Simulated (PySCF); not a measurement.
**doublet [H2S2]+ at 5 levels**

We compute a comparison of 5 runs (UB3LYP/def2-TZVPP, UBLYP/def2-TZVPP, UM06-2X/def2-TZVPP, UTPSS/def2-TZVPP, UCCSD(T)/def2-TZVPP) of doublet [H2S2]+. 

The results are computed with PySCF 2.14.0.

## (1) Starting point

[H2S2]+ has 4 atoms, charge +1, and is taken as a doublet. As SMILES of the parent species, `SS`. The coordinates come from a PBE0-D4/def2-TZVP relaxation. That shape belongs to the parent species and isn't relaxed for this state.

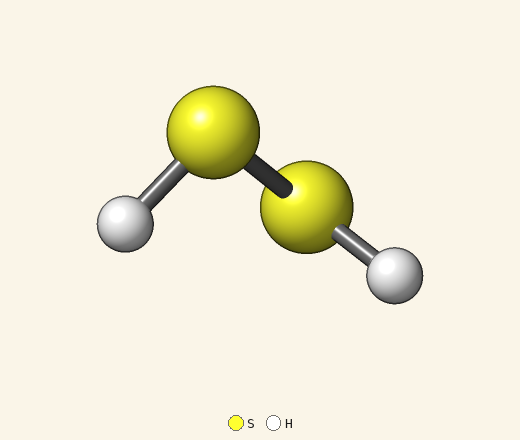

Viewed from a chosen angle; sulfur yellow, hydrogen white.

## (2) A single-point energy at UB3LYP/def2-TZVPP (run 1)

run.py

```python
from pyscf import gto, dft

mol = gto.M(
    atom='''
S        0.784480      -0.789210       0.166690
S        0.060220       1.121560       0.067360
H       -0.225420      -1.352590       0.856880
H       -0.619290       1.020250      -1.090950
''',
    spin=1,
    max_memory=1860,
    verbose=4,
    charge=1,
    basis='def2-tzvpp',
)

mf = dft.UKS(mol)
mf.xc = 'b3lyp'
mf.conv_tol = 1e-10
mf.grids.level = 5
mf.kernel()
if not mf.converged:
    mf = mf.newton().run(mf.mo_coeff, mf.mo_occ)

etot = mf.e_tot
print('Final energy', etot)
```

Command:

```bash
$ OMP_NUM_THREADS=1 python run.py
```

The program printed:

```text
PySCF version 2.14.0

[... 106 lines left out ...]
converged SCF energy = -797.284478092456  <S^2> = 0.75598807  2S+1 = 2.0059791
Final energy -797.2844780924556
```

Run time: 28 s. Hardware: 1 thread of Arm Neoverse V2, shared host; peak memory 0.59 GiB.

## (3) A single-point energy at UBLYP/def2-TZVPP (run 2)

geometry.xyz

```xyz
4

S      0.784480    -0.789210     0.166690
S      0.060220     1.121560     0.067360
H     -0.225420    -1.352590     0.856880
H     -0.619290     1.020250    -1.090950
```

job.py

```python
from pyscf import gto, dft

mol = gto.Mole()
mol.atom = 'geometry.xyz'
mol.spin = 1
mol.verbose = 3
mol.max_memory = 1860
mol.basis = 'def2-tzvpp'
mol.charge = 1
mol.build()

ks = dft.UKS(mol)
ks.xc = 'blyp'
ks.conv_tol = 1e-10
ks.grids.level = 5
ks.kernel()
if not ks.converged:
    ks = ks.newton().run(ks.mo_coeff, ks.mo_occ)

etot = ks.e_tot
print(f'total energy: {etot:.8f} hartree')
```

Command:

```bash
$ OMP_NUM_THREADS=1 python job.py
```

The program printed:

```text
WARN: HOMO -0.263160961875741 >= LUMO -0.263160961875743

SCF not converged.
SCF energy = -797.254474499217 after 50 cycles  <S^2> = 0.7527712  2S+1 = 2.0027693
converged SCF energy = -797.254474516528  <S^2> = 0.7527712  2S+1 = 2.0027693
total energy: -797.25447452 hartree
```

Run time: 43 s. Hardware: 1 thread of Arm Neoverse V2, shared host; peak memory 0.74 GiB.

Runs 3 to 4 aren't shown in full; the table further down has their settings and results.

## (4) The energy at UCCSD(T)/def2-TZVPP (run 5)

calc.py

```python
from pyscf import gto, scf, cc

mol = gto.M(
    atom='S 0.784480 -0.789210 0.166690; S 0.060220 1.121560 0.067360; H -0.225420 -1.352590 0.856880; H -0.619290 1.020250 -1.090950',
    basis='def2-tzvpp',
    spin=1,
    charge=1,
    max_memory=1860,
    verbose=3,
)

mf = scf.UHF(mol)
mf.conv_tol = 1e-10
mf.kernel()
if not mf.converged:
    mf = mf.newton().run(mf.mo_coeff, mf.mo_occ)

mycc = cc.CCSD(mf, frozen=10)
mycc.kernel()
e_t = mycc.ccsd_t()
energy = mycc.e_tot + e_t
print('Final energy', energy)
```

Command:

```bash
$ OMP_NUM_THREADS=1 python calc.py
```

The program printed:

```text
converged SCF energy = -795.905245590709  <S^2> = 0.81353716  2S+1 = 2.0625588
E(UCCSD) = -796.2769129325429  E_corr = -0.3716673418341491
UCCSD(T) correction = -0.0192110962408594
Final energy -796.2961240287838
```

Wall time 2.8 min (1 thread of Arm Neoverse V2, shared host); peak memory 4.9 GiB.

## (5) The series

```
run                level  integration grid  frozen core orbitals  energy (Eh)  HOMO energy (eV)  LUMO energy (eV)   ⟨S²⟩  wall time
  1    UB3LYP/def2-TZVPP                 5                     –  -797.284478            -14.10            -12.57  0.756       28 s
  2     UBLYP/def2-TZVPP                 5                     –  -797.254475            -13.14            -13.08  0.753       43 s
  3   UM06-2X/def2-TZVPP                 5                     –  -797.199535            -15.38            -11.58  0.756       59 s
  4     UTPSS/def2-TZVPP                 5                     –  -797.301437            -13.35            -13.18  0.755       62 s
  5  UCCSD(T)/def2-TZVPP                 –                    10  -796.296124            -16.28             -8.40  0.814    2.8 min
```

## (6) What came out

| quantity | value |
| --- | --- |
| run 5: total energy | -796.29612 Eh |
| run 5: HOMO energy (Hartree–Fock orbitals) (highest over α and β) | -16.28 eV |
| run 5: LUMO energy (Hartree–Fock orbitals) (lowest over α and β) | -8.40 eV |
| run 5: correlation energy (10 core orbitals frozen) | -390.9 mEh |
| run 5: (T) correction | -19.21 mEh |
| run 5: ⟨S²⟩ of the reference determinant | 0.814 |
| run 5: T1 diagnostic | 0.029 |

Totals of different functionals can't be ranked against each other. All runs together took 6 min, the longest 2.8 min.
